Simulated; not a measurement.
**What a change does: single-point calculation on CHF3O**

System: CHF3O, SMILES OC(F)(F)F.
Method of run A: RKS SPW92/def2-TZVPP.

The geometry comes from this level: PBE0-D4/def2-TZVP. Text and figures count atoms from 1; the logs count them from 0 in places.

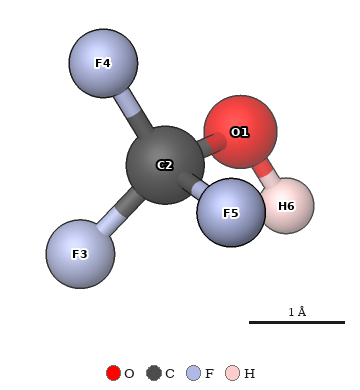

The structure as given in the input (ball-and-stick view, seen at a tilt; atoms are numbered from 1 in the order of the input).

The input, run A:
```yaml
crystal:
  periodic: [false, false, false]
  atoms:
    - {symbol: O, position_ang: [-0.272565, 0.227670, 1.031365]}
    - {symbol: C, position_ang: [0.125212, -0.213316, -0.170611]}
    - {symbol: F, position_ang: [-0.888477, -0.292342, -1.043321]}
    - {symbol: F, position_ang: [0.648614, -1.415566, -0.023827]}
    - {symbol: F, position_ang: [1.044262, 0.587690, -0.726628]}
    - {symbol: H, position_ang: [-0.657046, 1.105854, 0.933021]}
basis:
  gaussian: {orbitals: def2-TZVPP}
hamiltonian: {xc: lda}
output: {orbitals: {seedname: orbitals}}
```

Hardware: 2 CPU threads, shared host.

Output (run A):
```
Functional definition: SPW92
  exchange = slater_x
  correlation = pw_c
858 factors; their error is unknown
mean field evaluation 1: about -11176.1826 eV, gradient 6.1e1 eV
mean field evaluation 2: about -11163.7634 eV, gradient 1.1e2 eV
mean field evaluation 4: about -11181.2461 eV, gradient 5.0e0 eV
mean field evaluation 8: about -11181.2736 eV, gradient 2.6e-1 eV
mean field evaluation 16: about -11181.2614 eV, gradient 5.5e-5 eV
mean field -11181.26142046 eV, -410.9037782708 hartree, gradient 5.6e-5 eV, S^2 0.000000; 0 other end points of the search recorded, 0 dependent functions left out
reference -11181.26143945 eV, -410.9037789685 hartree; 21, 21 occupied and 148, 148 virtual orbitals, 858 factors
Total energy: -11181.26143945 eV, -410.9037789685 hartree
```

For run B the input was changed thus:
```diff
-hamiltonian: {xc: lda}
+hamiltonian: {xc: {name: B97M-V}}
```

How does run B compare with run A?

The total energies belong to different methods, so their difference says nothing on which is more stable or more accurate. The HOMO goes from −8.82 to −9.21 eV. The LUMO goes from −0.32 to 0.14 eV.

Output (run B):
```
Functional definition: B97M-V
  parameter cx00 = 1.000
  parameter cx01 = 1.308
  parameter cx02 = 1.901
  parameter cx10 = 0.416
  parameter cx11 = 3.070
  parameter css00 = 1.000
  parameter css02 = -1.855
  parameter css10 = -5.668
  parameter css32 = -20.497
  parameter css42 = -20.364
  parameter cos00 = 1.000
  parameter cos01 = 1.573
  parameter cos03 = -6.298
  parameter cos10 = 2.535
  parameter cos32 = -6.427
  parameter b = 6.0
  parameter c = 0.01
  gx(w, u) = cx00 + cx01*u + cx02*u^2 + (cx10 + cx11*u)*w
  gss(w, u) = css00 + css02*u^2 + css10*w + (css32*w^3 + css42*w^4)*u^2
  gos(w, u) = cos00 + cos01*u + cos03*u^3 + cos10*w + cos32*w^3*u^2
  exchange = spin_sum(e_x_unif_s*gx(b97_w, b97_u_x))
  correlation = spin_sum(e_c_pw_mod_same_spin*gss(b97_w, b97_u_same))
      + integral(e_c_pw_mod_opposite_spin*gos(b97_w_opposite, b97_u_opposite)) + vv10(b, c)
858 factors; their error is unknown
mean field evaluation 1: about -11248.2945 eV, gradient 5.8e1 eV
mean field evaluation 2: about -11242.7063 eV, gradient 8.2e1 eV
mean field evaluation 4: about -11252.8411 eV, gradient 2.8e0 eV
mean field evaluation 8: about -11252.8529 eV, gradient 2.7e-2 eV
mean field evaluation 16: about -11252.8385 eV, gradient 2.1e-5 eV
mean field -11252.83847381 eV, -413.5341864648 hartree, gradient 2.1e-5 eV, S^2 0.000000; 0 other end points of the search recorded, 0 dependent functions left out
reference -11252.83850459 eV, -413.5341875958 hartree; 21, 21 occupied and 148, 148 virtual orbitals, 858 factors
Total energy: -11252.83850459 eV, -413.5341875958 hartree
```

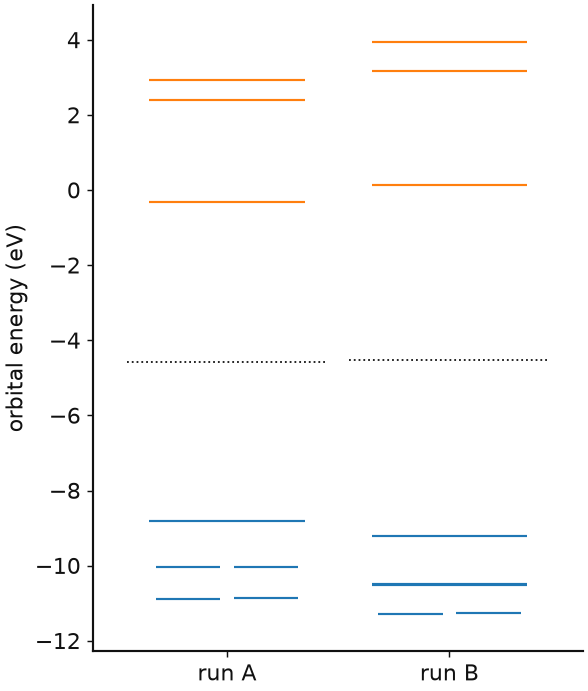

The five highest filled and three lowest empty orbital energies of the two runs; the dotted lines part filled from empty levels. The HOMO–LUMO gap is 8.50 eV in run A and 9.34 eV in run B.

The two runs side by side:

| quantity | run A | run B |
| --- | --- | --- |
| outcome | converged | converged |
| total energy (hartree) | −410.903779 | −413.534188 |
| HOMO (eV) | −8.82 | −9.21 |
| LUMO (eV) | −0.32 | 0.14 |
| basis functions | 169 | 169 |
| wall time (shared host) | 0.75 s | 3.9 s |
